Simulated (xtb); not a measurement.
# doublet [C5H13Si]2+: levels of theory compared

We compute a comparison of 3 runs (GFN2-xTB, GFN0-xTB, GFN1-xTB) of doublet [C5H13Si]2+. 

Program for the calculation: xtb 6.7.1.

## 1. The system as given

[C5H13Si]2+: 19 atoms, total charge +2, spin state doublet. SMILES of the parent species: `CC(C)[Si+](C)C`. The shape is that of a GFN2-xTB optimisation. This is one conformer, not always the lowest. That shape belongs to the parent species and isn't relaxed for this state.

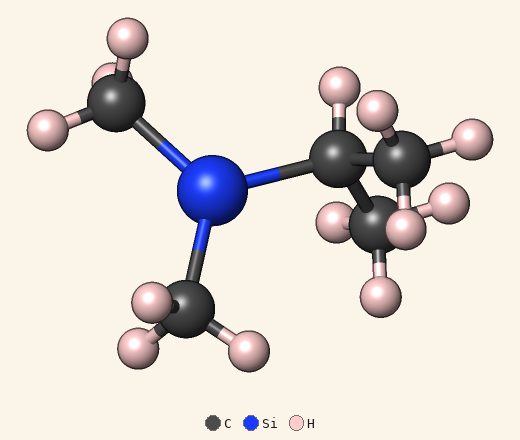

Viewed from a chosen angle; carbon dark grey, silicon blue, hydrogen pink.

## 2. Energy and forces at GFN2-xTB (run 1)

Contents of input.xyz:

```xyz
19

C      1.170730    -1.623340    -0.587420
C      1.041650    -0.119120    -0.297600
C      1.137060     0.680830    -1.607110
Si    -0.571070     0.273520     0.637480
C     -0.482410     1.043800     2.352650
C     -2.228690    -0.111300    -0.166840
H      0.371830    -1.977220    -1.233480
H      1.161790    -2.208530     0.328370
H      2.113430    -1.809450    -1.094950
H      1.895670     0.170970     0.329190
H      2.079900     0.452480    -2.097270
H      0.335690     0.421630    -2.294290
H      1.104640     1.751720    -1.424410
H      0.047780     1.996180     2.334590
H      0.051630     0.400090     3.051840
H     -1.472840     1.227670     2.767830
H     -2.817420    -0.794270     0.445790
H     -2.114240    -0.568050    -1.150800
H     -2.825110     0.792380    -0.293550
```

The run is started by

```
$ xtb input.xyz --chrg 2 -u 1 --gfn 2 --grad --json > xtb.out 2> xtb.err
```

The log of the run:

```text
* xtb version 6.7.1
[...]
          :  # basis functions                  43          :
[...]
          :  # electrons                        35          :
[...]
          :  Hamiltonian                  GFN2-xTB          :
[...]
          :  net charge                          2          :
          :  unpaired electrons                  1          :
[...]
   *** convergence criteria satisfied after 16 iterations ***
[...]
         ::                     SUMMARY                     ::
         :::::::::::::::::::::::::::::::::::::::::::::::::::::
         :: total energy             -17.967081728803 Eh    ::
         :: gradient norm              0.084508638187 Eh/a0 ::
         :: HOMO-LUMO gap              3.463694626028 eV    ::
         ::.................................................::
         :: SCC energy               -18.252433693565 Eh    ::
         :: -> isotropic ES            0.336617058862 Eh    ::
         :: -> anisotropic ES         -0.035682158299 Eh    ::
         :: -> anisotropic XC          0.002717635713 Eh    ::
         :: -> dispersion             -0.009330977730 Eh    ::
         :: repulsion energy           0.285351964762 Eh    ::
         :: add. restraining           0.000000000000 Eh    ::
         :: total charge               2.000000000000 e     ::
         :::::::::::::::::::::::::::::::::::::::::::::::::::::
[...]
        18        1.0002           -0.7564770             -20.5848 (HOMO)
        19                         -0.6291886             -17.1211 (LUMO)
[...]
          | TOTAL ENERGY              -17.967081728803 Eh   |
          | GRADIENT NORM               0.084508638187 Eh/α |
          | HOMO-LUMO GAP               3.463694626028 eV   |
           -------------------------------------------------
[...]
```

Standard error:

```text
normal termination of xtb
```

It took 0.042 s on 1 thread of Intel Xeon 6975P-C (Granite Rapids), shared host.

## 3. Energy and gradient at GFN0-xTB (run 2)

Contents of mol.xyz:

```xyz
19
start
C      1.170730    -1.623340    -0.587420
C      1.041650    -0.119120    -0.297600
C      1.137060     0.680830    -1.607110
Si    -0.571070     0.273520     0.637480
C     -0.482410     1.043800     2.352650
C     -2.228690    -0.111300    -0.166840
H      0.371830    -1.977220    -1.233480
H      1.161790    -2.208530     0.328370
H      2.113430    -1.809450    -1.094950
H      1.895670     0.170970     0.329190
H      2.079900     0.452480    -2.097270
H      0.335690     0.421630    -2.294290
H      1.104640     1.751720    -1.424410
H      0.047780     1.996180     2.334590
H      0.051630     0.400090     3.051840
H     -1.472840     1.227670     2.767830
H     -2.817420    -0.794270     0.445790
H     -2.114240    -0.568050    -1.150800
H     -2.825110     0.792380    -0.293550
```

The run is started by

```
$ xtb mol.xyz --gfn0 -c 2 -u 1 --grad --parallel 1 > out.txt 2> xtb.err
```

The log of the run:

```text
* xtb version 6.7.1
[...]
          :  # basis functions                  56          :
[...]
          :  # electrons                        35          :
[...]
 Zeroth order Hamiltonian       ...        0 min,  0.000 sec (  9.583%)
[...]
         ::                     SUMMARY                     ::
         :::::::::::::::::::::::::::::::::::::::::::::::::::::
         :: total energy             -15.965526437412 Eh    ::
         :: gradient norm              0.071609349381 Eh/a0 ::
         :: HOMO-LUMO gap              3.478383443414 eV    ::
         ::.................................................::
         :: H0 energy                -19.037626341397 Eh    ::
         :: repulsion energy           0.311816573913 Eh    ::
         :: electrostat energy         2.764938423705 Eh    ::
         :: -> Gsolv                   0.000000000000 Eh    ::
         ::    -> Gsasa                0.000000000000 Eh    ::
         ::    -> Gshift               0.000000000000 Eh    ::
         :: dispersion energy         -0.004655093634 Eh    ::
         :: short-range corr.          0.000000000000 Eh    ::
         :: add. restraining           0.000000000000 Eh    ::
         :: total charge               2.000000000000 e     ::
         :::::::::::::::::::::::::::::::::::::::::::::::::::::
[...]
        18        1.0018           -0.4317200             -11.7477 (HOMO)
        19                         -0.3038918              -8.2693 (LUMO)
[...]
          | TOTAL ENERGY              -15.965526437412 Eh   |
          | GRADIENT NORM               0.071609349381 Eh/α |
          | HOMO-LUMO GAP               3.478383443414 eV   |
           -------------------------------------------------
[...]
```

Standard error:

```text
normal termination of xtb
```

It took 0.038 s on 1 thread of Intel Xeon 6975P-C (Granite Rapids), shared host.

## 4. Energy and gradient at GFN1-xTB (run 3)

Contents of .CHRG:

```
2
```

Contents of .UHF:

```
1
```

Contents of mol.coord:

```
$coord
      2.212359065883     -3.067668007150     -1.110062920128  c
      1.968433217716     -0.225104175965     -0.562382494689  c
      2.148731987267      1.286582237429     -3.036997752147  c
     -1.079165897990      0.516877889608      1.204662609926  si
     -0.911622779781      1.972496128884      4.445864167101  c
     -4.211613716692     -0.210326517671     -0.315281906633  c
      0.702656864920     -3.736404288133     -2.330939380203  h
      2.195464914329     -4.173516838020      0.620529367543  h
      3.993803883568     -3.419364936204     -2.069155620159  h
      3.582297122669      0.323086475527      0.622078942966  h
      3.930441366609      0.855063276871     -3.963265909394  h
      0.634362162776      0.796765225926     -4.335579750468  h
      2.087467066307      3.310271047029     -2.691744789178  h
      0.090291114235      3.772233495455      4.411735713290  h
      0.097566559814      0.756060525202      5.767141776178  h
     -2.783264225394      2.319960071419      5.230440659523  h
     -5.324152178043     -1.500952769007      0.842421009097  h
     -3.995334561729     -1.073458925094     -2.174696824219  h
     -5.338684171942      1.497381186631     -0.554729103884  h
$end
```

The run is started by

```
$ xtb mol.coord --json --grad --gfn1 -P 1 > xtb.out 2> xtb.err
```

The log of the run:

```text
* xtb version 6.7.1
[...]
          :  # basis functions                  56          :
[...]
          :  # electrons                        35          :
[...]
          :  Hamiltonian                  GFN1-xTB          :
[...]
          :  net charge                          2          :
          :  unpaired electrons                  1          :
[...]
   *** convergence criteria satisfied after 12 iterations ***
[...]
         ::                     SUMMARY                     ::
         :::::::::::::::::::::::::::::::::::::::::::::::::::::
         :: total energy             -18.274066636786 Eh    ::
         :: gradient norm              0.078669975141 Eh/a0 ::
         :: HOMO-LUMO gap              4.400627292327 eV    ::
         ::.................................................::
         :: SCC energy               -18.543837121145 Eh    ::
         :: -> electrostatic           0.329668231166 Eh    ::
         :: repulsion energy           0.277408160226 Eh    ::
         :: dispersion energy         -0.007637675867 Eh    ::
         :: halogen bond corr.         0.000000000000 Eh    ::
         :: add. restraining           0.000000000000 Eh    ::
         :: total charge               2.000000000000 e     ::
         :::::::::::::::::::::::::::::::::::::::::::::::::::::
[...]
        18        1.0012           -0.7848694             -21.3574 (HOMO)
        19                         -0.6231494             -16.9568 (LUMO)
[...]
          | TOTAL ENERGY              -18.274066636786 Eh   |
          | GRADIENT NORM               0.078669975141 Eh/α |
          | HOMO-LUMO GAP               4.400627292327 eV   |
           -------------------------------------------------
[...]
```

Standard error:

```text
normal termination of xtb
```

Run time: 0.046 s. Hardware: 1 thread of Intel Xeon 6975P-C (Granite Rapids), shared host.

## 5. All runs side by side

```csv
run,level,energy (Eh),HOMO energy (eV),LUMO energy (eV),dispersion energy (kJ/mol),wall time
1,GFN2-xTB,-17.967082,-20.58,-17.12,-24.50,0.042 s
2,GFN0-xTB,-15.965526,-11.75,-8.27,-12.22,0.038 s
3,GFN1-xTB,-18.274067,-21.36,-16.96,-20.05,0.046 s
```

## 6. Outcome

| quantity | value |
| --- | --- |
| run 3: total energy | -18.27407 Eh |
| run 3: HOMO energy (partly filled) | -21.36 eV |
| run 3: LUMO energy | -16.96 eV |
| run 3: dispersion energy | -20.05 kJ/mol |
| run 3: largest force on an atom | 3.086 eV/Å |

In words: Force-field and semi-empirical energies have zeros of their own, so their totals don't compare. All runs together took 0.13 s, the longest 0.046 s.
